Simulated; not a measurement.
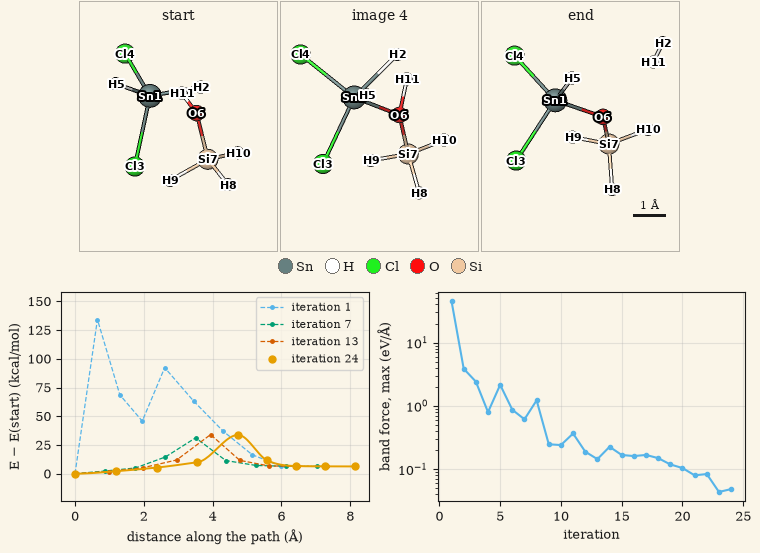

NEB run on SnSiH₆OCl₂, made up at the start of SnH₂Cl₂ and SiH4O. Images are numbered from 0 (start) to 8 (end). The plot follows the band through its iterations. Style: ball-and-stick. Shown from a free direction.

Computed with an electronic-structure code, RKS PBE0-D4/def2-SVP. Settings: 7 movable images; climbing image; force threshold 0.05 eV/Å; iteration limit 60; starting path through a guess of the saddle point.

Question: Judge this run.

Answer: The result is final at these settings. The band converged in 24 iterations. The largest component of the band force went from 45 to 0.049 eV/Å. The climbing image converged on the top of the path. Its vibrational analysis gives one imaginary mode (1336i cm⁻¹), as a transition state must have. The first iteration put the highest image at 134.2 kcal/mol. Forward barrier 33.7 kcal/mol, backward barrier 27.4 kcal/mol, with image 4 at the top; the reaction energy is +6.3 kcal/mol.

Limits of the set-up: the start holds two separate molecules, 2.4 Å apart at their closest, whose relative position is a soft coordinate.

The run took 5.9 min on 4 threads of Arm Neoverse V2, with other jobs on the host, peak memory 0.37 GiB.
